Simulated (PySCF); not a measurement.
Input file:

```
{"job": {"kind": "nmr", "xc": "PBE0", "basis": "pcSseg-1"}, "charge": 0, "multiplicity": 1}
C      2.544238     1.345145     0.115237
C      1.696638     0.106908     0.372828
C      1.127646    -0.460973    -0.933683
N      0.254718    -1.602872    -0.739758
C      0.913513    -2.889257    -0.683102
N     -0.919642    -1.605086    -0.118644
C     -1.702404    -0.658444     0.196747
C     -1.648847     0.817917     0.101327
C     -2.127504     1.615395     1.291225
C     -2.952930     1.570418     0.048425
H      1.948452     2.126575    -0.352576
H      2.946339     1.734261     1.047514
H      3.375397     1.108244    -0.546037
H      2.304025    -0.658683     0.860306
H      0.873630     0.354304     1.046213
H      1.948304    -0.794148    -1.574850
H      0.583554     0.313665    -1.480301
H      1.658717    -2.941125     0.118716
H      1.406977    -3.089701    -1.635829
H      0.155138    -3.646987    -0.505300
H     -2.615325    -1.023957     0.658828
H     -0.836003     1.254433    -0.459559
H     -1.605690     2.528798     1.535412
H     -2.476457     1.068281     2.154378
H     -3.006747     2.453857    -0.570198
H     -3.866784     0.995645     0.065954
```

Command:

```sh
OMP_NUM_THREADS=1 python probes_run.py task.json out
```

Geometry: GFN2-xTB.

Theory: PBE0/pcSseg-1, SCF density, gas phase, non-relativistic (PySCF 2.14.0).

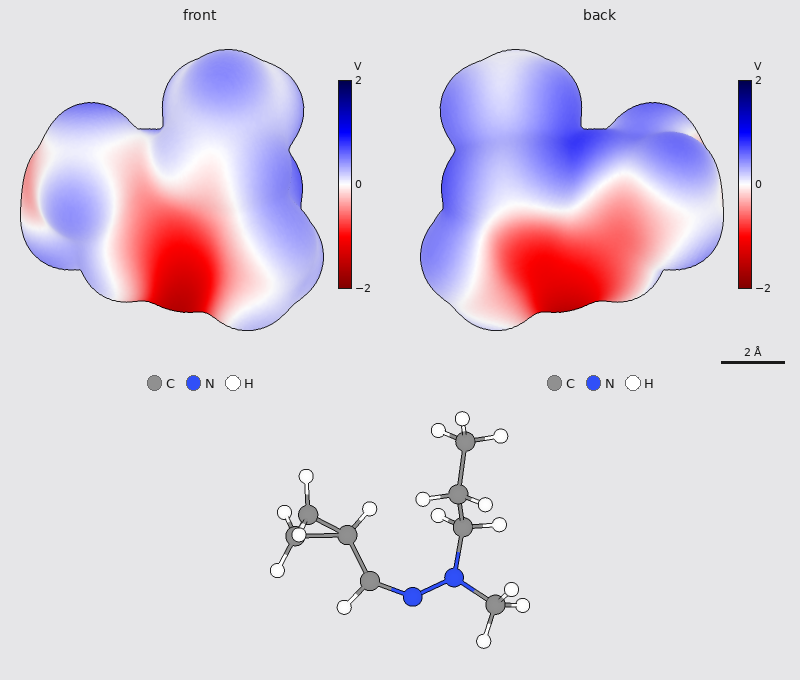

C8H16N2 (SMILES CCCN(C)/N=C\C1CC1). The electrostatic potential painted on the density surface at 0.001 e/bohr³, seen from the front and from behind; red is negative and blue positive. The bare structure is drawn below in the same view.

Question: Which sites attract a positive test charge, and which a negative one?

Answer: A positive charge is drawn to the negative regions and a negative charge to the positive ones. The most negative region (about −1.5 V) lies over N6, the most positive (about +0.7 V) over H11, H17 and H22. N6 is a likely acceptor of a hydrogen bond.

Question: How polar is the molecule by this calculation?

Answer: Its dipole moment is 2.02 D.

Cost: the PBE0/pcSseg-1 NMR shielding run behind this (26 atoms in its input) took 4 min of wall time on one thread (processor not recorded).
